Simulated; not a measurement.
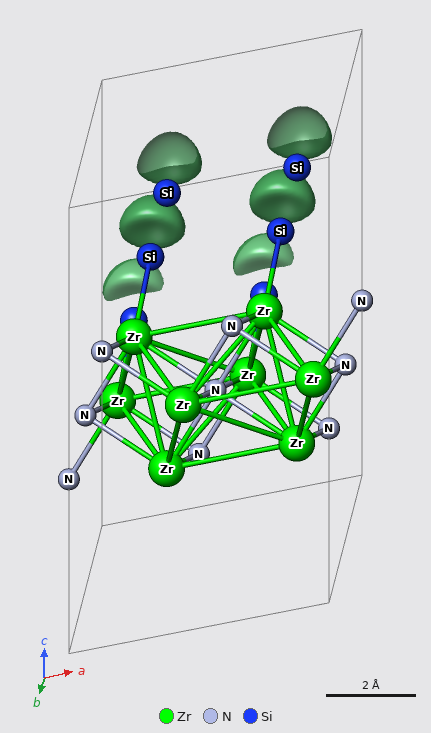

The picture shows: Zr2SiN (slab). Isosurface of the electron localisation function at 0.9 (green), seen at an oblique angle. Core shells and regions of very low density are left out. Sticks mark near contacts.

Not relaxed (largest force 0.8 eV/Å); PAW files of the earlier set (soft_1); spin-polarised.

These are results of DFT PBE+D3(BJ), scalar-relativistic, plane waves, PAW, not measurements.

In a PAW calculation such maps are meaningful between the atoms, not at the nuclei.

Q: Describe the localisation domains.

A: At this value the surface marks out one lobe on Si, pointing away from the bonds (lone pairs), counted in one cell of 4 atoms. Counts are for one cell; the picture repeats the cell along the surface.

Values along the shortest contacts:
Zr–N (2.24 Å): the ELF peaks at about 0.80 in the valence shell of N, 0.6 Å from its nucleus, and drops to about 0.20 between the two atoms; no shared electron pair shows on this line. Zr–Si (2.64 Å): the ELF peaks at about 0.85 in the valence shell of Si, 0.9 Å from its nucleus, and is about 0.45 at the midpoint.

The PBE+D3(BJ) relaxation behind this (4 atoms in its input) took 2.2 min of wall time on one thread of Intel Xeon Platinum 8259CL (Skylake/Cascade Lake), with a peak memory of 0.54 GiB. The host was shared with other jobs. The program was a development build.
